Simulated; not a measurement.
Molecular dynamics of HfH5SClO3 (part 1 of 3)

System: HfH5SClO3.
Method: RKS PBE0-D4/def2-SVP.

It belongs to a series of runs on one base structure; here: dynamics from the highest image of the converged band. Figures and captions count atoms from 1; the log counts them from 0 in places.

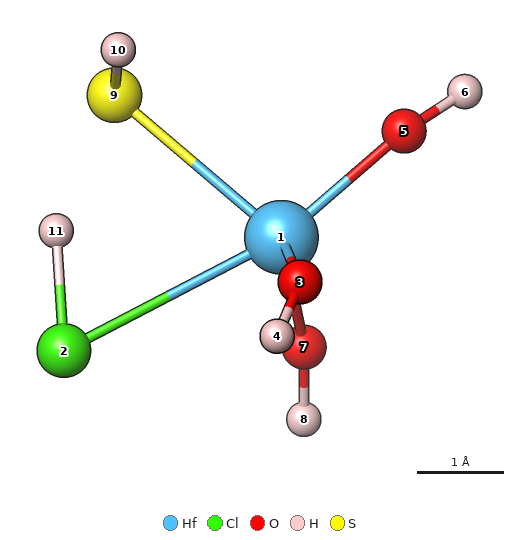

*The structure as given in the input (ball-and-stick view, seen at a tilt; atoms are numbered from 1 in the order of the input). Sticks mark near contacts.*

Results in brief

| quantity | value |
| --- | --- |
| outcome | finished |
| mean temperature over the second half | 162 K |
| trajectory | 200 steps, 100 fs |
| ensemble | nve |
| temperature in the input | 300.0 K |
| time step | 0.5 fs |
| potential energy (last step) | −30867.5155 eV |
| mean-field energy (last step) | −30867.2656 eV |
| largest force (length of the vector) (last step) | 2.058 eV/Å |
| hardware | 4 threads of Intel Xeon (Granite Rapids), 32 GiB of memory available, shared host |
| wall time | 5.6 min (CPU time 21 min) |
| peak memory | 0.39 GiB |

Remarks

So short a trajectory is not equilibrated.

The input
```yaml
crystal:
  periodic: [false, false, false]
  atoms:
    - { symbol: Hf, position_ang: [0.108721, 0.273181, -0.00111] }
    - { symbol: Cl, position_ang: [1.369282, -0.885326, 2.336964] }
    - { symbol: O, position_ang: [1.712266, -0.378504, -0.857811] }
    - { symbol: H, position_ang: [2.409104, -1.033643, -0.805643] }
    - { symbol: O, position_ang: [-0.605652, 1.421792, -1.357206] }
    - { symbol: H, position_ang: [-1.269581, 1.858908, -1.887547] }
    - { symbol: O, position_ang: [-1.319718, -0.942753, 0.402584] }
    - { symbol: H, position_ang: [-1.752234, -1.757865, 0.651912] }
    - { symbol: S, position_ang: [0.468061, 2.104369, 1.832915] }
    - { symbol: H, position_ang: [1.613266, 2.554559, 1.269152] }
    - { symbol: H, position_ang: [1.123483, 0.541181, 2.424986] }
basis:
  gaussian: { orbitals: def2-SVP }
hamiltonian:
  xc: pbe0
  dispersion: d4
md:
  timestep: 0.5
  n_steps: 200
  ensemble: nve
  temperature: 300.0
  initial_velocities: maxwell_boltzmann
  seed: 3899
```

Launch command:
```bash
dft run input.yaml --threads 4 --pin off --max-ram 5120MiB --backend cpu --events-out ev --progress --plain --runs-dir out
```

Output
```
Engine: dft, x86_64-unknown-linux-gnu
Functional definition: PBE0
  parameter a = 0.25
  parameter kappa = 0.804
  parameter beta = 0.06672455060314922
  exchange = (1 - a)*pbe_x(kappa = kappa, mu = beta*pi^2/3) + a*exact_x
  correlation = pbe_c(beta = beta)
1378 factors; integrals over basis functions are off by at most 2.6e-4 eV
mean field evaluation 1: about -30853.5704 eV, gradient 8.8e1 eV
mean field evaluation 2: about -30800.5441 eV, gradient 1.9e2 eV
mean field evaluation 4: about -30867.2248 eV, gradient 5.9e0 eV
mean field evaluation 8: about -30867.3688 eV, gradient 5.4e-1 eV
mean field evaluation 16: about -30867.3694 eV, gradient 1.9e-4 eV
mean field -30867.36939130 eV, -1134.3549024757 hartree, gradient 1.7e-5 eV, S^2 0.000000; 0 other end points of the search recorded, 0 dependent functions left out
the calculation of the forces begins
reference -30867.36945433 eV, -1134.3549047920 hartree; 37, 37 occupied and 98, 98 virtual orbitals, 1378 factors
md step     0: t =     0.00 fs  T =   300.0 K  F+E_penalty+E_count = -30867.62094268 eV  E_kin = 0.349002 eV  conserved = -30867.27194068 eV  (29 SCF iters)
these checks for a lower state are left out or cut short: starts, cluster_reference, orbital_swaps, neighbouring_geometries, increment
1378 factors; integrals over basis functions are off by at most 2.6e-4 eV
mean field -30867.35637185 eV, -1134.3544240200 hartree, gradient 1.2e-5 eV, S^2 0.000000; 0 other end points of the search recorded, 0 dependent functions left out
the calculation of the forces begins
reference -30867.35643483 eV, -1134.3544263344 hartree; 37, 37 occupied and 98, 98 virtual orbitals, 1378 factors
md step     1: t =     0.50 fs  T =   289.2 K  F+E_penalty+E_count = -30867.60775592 eV  E_kin = 0.336416 eV  conserved = -30867.27134021 eV  (32 SCF iters, 3 dispersion substeps)
[... from here on the SCF iterations and repeated set-up lines of each step are left out, up to the last step ...]
md step     2: t =     1.00 fs  T =   262.4 K  F+E_penalty+E_count = -30867.57561195 eV  E_kin = 0.305253 eV  conserved = -30867.27035868 eV  (32 SCF iters, 3 dispersion substeps)
md step     3: t =     1.50 fs  T =   232.0 K  F+E_penalty+E_count = -30867.53932527 eV  E_kin = 0.269855 eV  conserved = -30867.26947010 eV  (32 SCF iters, 3 dispersion substeps)
md step     4: t =     2.00 fs  T =   209.6 K  F+E_penalty+E_count = -30867.51277513 eV  E_kin = 0.243837 eV  conserved = -30867.26893838 eV  (32 SCF iters, 3 dispersion substeps)
md step     5: t =     2.50 fs  T =   202.5 K  F+E_penalty+E_count = -30867.50441336 eV  E_kin = 0.235546 eV  conserved = -30867.26886693 eV  (32 SCF iters, 3 dispersion substeps)
md step     6: t =     3.00 fs  T =   211.6 K  F+E_penalty+E_count = -30867.51536749 eV  E_kin = 0.246105 eV  conserved = -30867.26926285 eV  (31 SCF iters, 3 dispersion substeps)
md step     7: t =     3.50 fs  T =   231.4 K  F+E_penalty+E_count = -30867.53929166 eV  E_kin = 0.269245 eV  conserved = -30867.27004639 eV  (32 SCF iters, 3 dispersion substeps)
md step     8: t =     4.00 fs  T =   251.7 K  F+E_penalty+E_count = -30867.56383423 eV  E_kin = 0.292834 eV  conserved = -30867.27100029 eV  (32 SCF iters, 3 dispersion substeps)
md step     9: t =     4.50 fs  T =   260.2 K  F+E_penalty+E_count = -30867.57439924 eV  E_kin = 0.302691 eV  conserved = -30867.27170778 eV  (32 SCF iters, 3 dispersion substeps)
md step    10: t =     5.00 fs  T =   248.6 K  F+E_penalty+E_count = -30867.56083769 eV  E_kin = 0.289208 eV  conserved = -30867.27162976 eV  (31 SCF iters, 3 dispersion substeps)
md step    11: t =     5.50 fs  T =   219.1 K  F+E_penalty+E_count = -30867.52542022 eV  E_kin = 0.254909 eV  conserved = -30867.27051077 eV  (31 SCF iters, 3 dispersion substeps)
md step    12: t =     6.00 fs  T =   186.4 K  F+E_penalty+E_count = -30867.48581829 eV  E_kin = 0.216874 eV  conserved = -30867.26894443 eV  (31 SCF iters, 3 dispersion substeps)
md step    13: t =     6.50 fs  T =   169.6 K  F+E_penalty+E_count = -30867.46555774 eV  E_kin = 0.197338 eV  conserved = -30867.26821938 eV  (32 SCF iters, 3 dispersion substeps)
md step    14: t =     7.00 fs  T =   177.3 K  F+E_penalty+E_count = -30867.47531864 eV  E_kin = 0.206299 eV  conserved = -30867.26901949 eV  (31 SCF iters, 3 dispersion substeps)
md step    15: t =     7.50 fs  T =   200.1 K  F+E_penalty+E_count = -30867.50331744 eV  E_kin = 0.232737 eV  conserved = -30867.27058028 eV  (31 SCF iters, 3 dispersion substeps)
md step    16: t =     8.00 fs  T =   218.7 K  F+E_penalty+E_count = -30867.52604897 eV  E_kin = 0.254421 eV  conserved = -30867.27162831 eV  (31 SCF iters, 3 dispersion substeps)
md step    17: t =     8.50 fs  T =   219.4 K  F+E_penalty+E_count = -30867.52682546 eV  E_kin = 0.255191 eV  conserved = -30867.27163461 eV  (31 SCF iters, 3 dispersion substeps)
md step    18: t =     9.00 fs  T =   200.7 K  F+E_penalty+E_count = -30867.50441529 eV  E_kin = 0.233522 eV  conserved = -30867.27089290 eV  (30 SCF iters, 3 dispersion substeps)
md step    19: t =     9.50 fs  T =   171.5 K  F+E_penalty+E_count = -30867.46947045 eV  E_kin = 0.199529 eV  conserved = -30867.26994181 eV  (31 SCF iters, 3 dispersion substeps)
md step    20: t =    10.00 fs  T =   143.8 K  F+E_penalty+E_count = -30867.43652170 eV  E_kin = 0.167341 eV  conserved = -30867.26918119 eV  (32 SCF iters, 3 dispersion substeps)
md step    21: t =    10.50 fs  T =   127.8 K  F+E_penalty+E_count = -30867.41753537 eV  E_kin = 0.148726 eV  conserved = -30867.26880947 eV  (33 SCF iters, 3 dispersion substeps)
md step    22: t =    11.00 fs  T =   128.6 K  F+E_penalty+E_count = -30867.41845510 eV  E_kin = 0.149566 eV  conserved = -30867.26888903 eV  (32 SCF iters, 3 dispersion substeps)
md step    23: t =    11.50 fs  T =   144.9 K  F+E_penalty+E_count = -30867.43801332 eV  E_kin = 0.168614 eV  conserved = -30867.26939900 eV  (33 SCF iters, 3 dispersion substeps)
md step    24: t =    12.00 fs  T =   170.1 K  F+E_penalty+E_count = -30867.46808740 eV  E_kin = 0.197855 eV  conserved = -30867.27023235 eV  (33 SCF iters, 3 dispersion substeps)
md step    25: t =    12.50 fs  T =   193.0 K  F+E_penalty+E_count = -30867.49562707 eV  E_kin = 0.224483 eV  conserved = -30867.27114366 eV  (32 SCF iters, 3 dispersion substeps)
md step    26: t =    13.00 fs  T =   202.1 K  F+E_penalty+E_count = -30867.50682744 eV  E_kin = 0.235121 eV  conserved = -30867.27170686 eV  (32 SCF iters, 3 dispersion substeps)
md step    27: t =    13.50 fs  T =   191.2 K  F+E_penalty+E_count = -30867.49386589 eV  E_kin = 0.222429 eV  conserved = -30867.27143711 eV  (32 SCF iters, 3 dispersion substeps)
md step    28: t =    14.00 fs  T =   164.8 K  F+E_penalty+E_count = -30867.46192836 eV  E_kin = 0.191708 eV  conserved = -30867.27022009 eV  (32 SCF iters, 3 dispersion substeps)
md step    29: t =    14.50 fs  T =   138.6 K  F+E_penalty+E_count = -30867.43005682 eV  E_kin = 0.161277 eV  conserved = -30867.26878011 eV  (31 SCF iters, 3 dispersion substeps)
md step    30: t =    15.00 fs  T =   130.3 K  F+E_penalty+E_count = -30867.41985365 eV  E_kin = 0.151527 eV  conserved = -30867.26832621 eV  (31 SCF iters, 3 dispersion substeps)
md step    31: t =    15.50 fs  T =   145.1 K  F+E_penalty+E_count = -30867.43803227 eV  E_kin = 0.168748 eV  conserved = -30867.26928400 eV  (32 SCF iters, 3 dispersion substeps)
md step    32: t =    16.00 fs  T =   171.6 K  F+E_penalty+E_count = -30867.47041974 eV  E_kin = 0.199649 eV  conserved = -30867.27077099 eV  (31 SCF iters, 3 dispersion substeps)
md step    33: t =    16.50 fs  T =   191.5 K  F+E_penalty+E_count = -30867.49442290 eV  E_kin = 0.222779 eV  conserved = -30867.27164431 eV  (31 SCF iters, 3 dispersion substeps)
md step    34: t =    17.00 fs  T =   192.8 K  F+E_penalty+E_count = -30867.49585332 eV  E_kin = 0.224316 eV  conserved = -30867.27153688 eV  (31 SCF iters, 3 dispersion substeps)
md step    35: t =    17.50 fs  T =   175.7 K  F+E_penalty+E_count = -30867.47521499 eV  E_kin = 0.204429 eV  conserved = -30867.27078649 eV  (32 SCF iters, 3 dispersion substeps)
md step    36: t =    18.00 fs  T =   149.1 K  F+E_penalty+E_count = -30867.44333782 eV  E_kin = 0.173441 eV  conserved = -30867.26989642 eV  (32 SCF iters, 3 dispersion substeps)
md step    37: t =    18.50 fs  T =   124.3 K  F+E_penalty+E_count = -30867.41382972 eV  E_kin = 0.144612 eV  conserved = -30867.26921733 eV  (31 SCF iters, 3 dispersion substeps)
md step    38: t =    19.00 fs  T =   110.4 K  F+E_penalty+E_count = -30867.39738456 eV  E_kin = 0.128472 eV  conserved = -30867.26891218 eV  (32 SCF iters, 3 dispersion substeps)
md step    39: t =    19.50 fs  T =   111.6 K  F+E_penalty+E_count = -30867.39890552 eV  E_kin = 0.129883 eV  conserved = -30867.26902227 eV  (32 SCF iters, 3 dispersion substeps)
md step    40: t =    20.00 fs  T =   126.5 K  F+E_penalty+E_count = -30867.41667751 eV  E_kin = 0.147161 eV  conserved = -30867.26951679 eV  (33 SCF iters, 3 dispersion substeps)
md step    41: t =    20.50 fs  T =   148.4 K  F+E_penalty+E_count = -30867.44289095 eV  E_kin = 0.172600 eV  conserved = -30867.27029143 eV  (32 SCF iters, 3 dispersion substeps)
md step    42: t =    21.00 fs  T =   167.1 K  F+E_penalty+E_count = -30867.46550755 eV  E_kin = 0.194383 eV  conserved = -30867.27112441 eV  (33 SCF iters, 3 dispersion substeps)
md step    43: t =    21.50 fs  T =   172.3 K  F+E_penalty+E_count = -30867.47204982 eV  E_kin = 0.200415 eV  conserved = -30867.27163469 eV  (32 SCF iters, 3 dispersion substeps)
md step    44: t =    22.00 fs  T =   158.4 K  F+E_penalty+E_count = -30867.45564884 eV  E_kin = 0.184268 eV  conserved = -30867.27138089 eV  (32 SCF iters, 3 dispersion substeps)
md step    45: t =    22.50 fs  T =   130.0 K  F+E_penalty+E_count = -30867.42145134 eV  E_kin = 0.151213 eV  conserved = -30867.27023825 eV  (32 SCF iters, 3 dispersion substeps)
md step    46: t =    23.00 fs  T =   102.1 K  F+E_penalty+E_count = -30867.38766637 eV  E_kin = 0.118828 eV  conserved = -30867.26883862 eV  (32 SCF iters, 3 dispersion substeps)
md step    47: t =    23.50 fs  T =    92.2 K  F+E_penalty+E_count = -30867.37555148 eV  E_kin = 0.107241 eV  conserved = -30867.26831011 eV  (31 SCF iters, 3 dispersion substeps)
md step    48: t =    24.00 fs  T =   106.5 K  F+E_penalty+E_count = -30867.39299040 eV  E_kin = 0.123854 eV  conserved = -30867.26913626 eV  (32 SCF iters, 3 dispersion substeps)
md step    49: t =    24.50 fs  T =   135.1 K  F+E_penalty+E_count = -30867.42767063 eV  E_kin = 0.157110 eV  conserved = -30867.27056097 eV  (31 SCF iters, 3 dispersion substeps)
md step    50: t =    25.00 fs  T =   160.1 K  F+E_penalty+E_count = -30867.45778778 eV  E_kin = 0.186307 eV  conserved = -30867.27148126 eV  (32 SCF iters, 3 dispersion substeps)
md step    51: t =    25.50 fs  T =   169.2 K  F+E_penalty+E_count = -30867.46828617 eV  E_kin = 0.196813 eV  conserved = -30867.27147279 eV  (31 SCF iters, 3 dispersion substeps)
md step    52: t =    26.00 fs  T =   160.9 K  F+E_penalty+E_count = -30867.45794693 eV  E_kin = 0.187133 eV  conserved = -30867.27081404 eV  (33 SCF iters, 3 dispersion substeps)
md step    53: t =    26.50 fs  T =   142.7 K  F+E_penalty+E_count = -30867.43595853 eV  E_kin = 0.165975 eV  conserved = -30867.26998335 eV  (32 SCF iters, 3 dispersion substeps)
md step    54: t =    27.00 fs  T =   125.1 K  F+E_penalty+E_count = -30867.41480648 eV  E_kin = 0.145477 eV  conserved = -30867.26932913 eV  (32 SCF iters, 3 dispersion substeps)
md step    55: t =    27.50 fs  T =   116.6 K  F+E_penalty+E_count = -30867.40465833 eV  E_kin = 0.135643 eV  conserved = -30867.26901545 eV  (33 SCF iters, 3 dispersion substeps)
md step    56: t =    28.00 fs  T =   121.5 K  F+E_penalty+E_count = -30867.41047920 eV  E_kin = 0.141396 eV  conserved = -30867.26908300 eV  (33 SCF iters, 3 dispersion substeps)
md step    57: t =    28.50 fs  T =   139.0 K  F+E_penalty+E_count = -30867.43119059 eV  E_kin = 0.161685 eV  conserved = -30867.26950589 eV  (31 SCF iters, 3 dispersion substeps)
md step    58: t =    29.00 fs  T =   163.2 K  F+E_penalty+E_count = -30867.46007967 eV  E_kin = 0.189877 eV  conserved = -30867.27020259 eV  (33 SCF iters, 3 dispersion substeps)
md step    59: t =    29.50 fs  T =   185.1 K  F+E_penalty+E_count = -30867.48628178 eV  E_kin = 0.215284 eV  conserved = -30867.27099820 eV  (32 SCF iters, 3 dispersion substeps)
md step    60: t =    30.00 fs  T =   194.5 K  F+E_penalty+E_count = -30867.49782885 eV  E_kin = 0.226256 eV  conserved = -30867.27157299 eV  (33 SCF iters, 3 dispersion substeps)
md step    61: t =    30.50 fs  T =   185.1 K  F+E_penalty+E_count = -30867.48682266 eV  E_kin = 0.215317 eV  conserved = -30867.27150549 eV  (32 SCF iters, 3 dispersion substeps)
md step    62: t =    31.00 fs  T =   159.1 K  F+E_penalty+E_count = -30867.45567256 eV  E_kin = 0.185102 eV  conserved = -30867.27057070 eV  (32 SCF iters, 3 dispersion substeps)
md step    63: t =    31.50 fs  T =   129.4 K  F+E_penalty+E_count = -30867.41972042 eV  E_kin = 0.150519 eV  conserved = -30867.26920141 eV  (33 SCF iters, 3 dispersion substeps)
md step    64: t =    32.00 fs  T =   113.1 K  F+E_penalty+E_count = -30867.40002634 eV  E_kin = 0.131576 eV  conserved = -30867.26845027 eV  (33 SCF iters, 3 dispersion substeps)
md step    65: t =    32.50 fs  T =   119.3 K  F+E_penalty+E_count = -30867.40784766 eV  E_kin = 0.138843 eV  conserved = -30867.26900444 eV  (33 SCF iters, 3 dispersion substeps)
md step    66: t =    33.00 fs  T =   141.4 K  F+E_penalty+E_count = -30867.43490831 eV  E_kin = 0.164553 eV  conserved = -30867.27035486 eV  (32 SCF iters, 3 dispersion substeps)
md step    67: t =    33.50 fs  T =   162.7 K  F+E_penalty+E_count = -30867.46064515 eV  E_kin = 0.189252 eV  conserved = -30867.27139338 eV  (32 SCF iters, 3 dispersion substeps)
md step    68: t =    34.00 fs  T =   169.2 K  F+E_penalty+E_count = -30867.46836591 eV  E_kin = 0.196834 eV  conserved = -30867.27153142 eV  (32 SCF iters, 3 dispersion substeps)
md step    69: t =    34.50 fs  T =   157.9 K  F+E_penalty+E_count = -30867.45462198 eV  E_kin = 0.183683 eV  conserved = -30867.27093862 eV  (33 SCF iters, 3 dispersion substeps)
md step    70: t =    35.00 fs  T =   135.3 K  F+E_penalty+E_count = -30867.42747641 eV  E_kin = 0.157390 eV  conserved = -30867.27008670 eV  (33 SCF iters, 3 dispersion substeps)
md step    71: t =    35.50 fs  T =   112.0 K  F+E_penalty+E_count = -30867.39963268 eV  E_kin = 0.130274 eV  conserved = -30867.26935917 eV  (33 SCF iters, 3 dispersion substeps)
md step    72: t =    36.00 fs  T =    97.5 K  F+E_penalty+E_count = -30867.38235421 eV  E_kin = 0.113404 eV  conserved = -30867.26895002 eV  (33 SCF iters, 3 dispersion substeps)
md step    73: t =    36.50 fs  T =    97.3 K  F+E_penalty+E_count = -30867.38211210 eV  E_kin = 0.113195 eV  conserved = -30867.26891667 eV  (33 SCF iters, 3 dispersion substeps)
md step    74: t =    37.00 fs  T =   111.9 K  F+E_penalty+E_count = -30867.39944424 eV  E_kin = 0.130198 eV  conserved = -30867.26924659 eV  (33 SCF iters, 3 dispersion substeps)
md step    75: t =    37.50 fs  T =   136.9 K  F+E_penalty+E_count = -30867.42910412 eV  E_kin = 0.159223 eV  conserved = -30867.26988136 eV  (32 SCF iters, 3 dispersion substeps)
md step    76: t =    38.00 fs  T =   163.7 K  F+E_penalty+E_count = -30867.46114172 eV  E_kin = 0.190457 eV  conserved = -30867.27068454 eV  (30 SCF iters, 3 dispersion substeps)
md step    77: t =    38.50 fs  T =   182.2 K  F+E_penalty+E_count = -30867.48335416 eV  E_kin = 0.211979 eV  conserved = -30867.27137467 eV  (32 SCF iters, 3 dispersion substeps)
md step    78: t =    39.00 fs  T =   184.3 K  F+E_penalty+E_count = -30867.48592348 eV  E_kin = 0.214398 eV  conserved = -30867.27152532 eV  (33 SCF iters, 3 dispersion substeps)
md step    79: t =    39.50 fs  T =   169.4 K  F+E_penalty+E_count = -30867.46785228 eV  E_kin = 0.197042 eV  conserved = -30867.27081056 eV  (33 SCF iters, 3 dispersion substeps)
md step    80: t =    40.00 fs  T =   147.6 K  F+E_penalty+E_count = -30867.44119464 eV  E_kin = 0.171694 eV  conserved = -30867.26950044 eV  (32 SCF iters, 3 dispersion substeps)
md step    81: t =    40.50 fs  T =   135.5 K  F+E_penalty+E_count = -30867.42617989 eV  E_kin = 0.157575 eV  conserved = -30867.26860472 eV  (32 SCF iters, 3 dispersion substeps)
md step    82: t =    41.00 fs  T =   143.7 K  F+E_penalty+E_count = -30867.43620254 eV  E_kin = 0.167207 eV  conserved = -30867.26899602 eV  (32 SCF iters, 3 dispersion substeps)
```
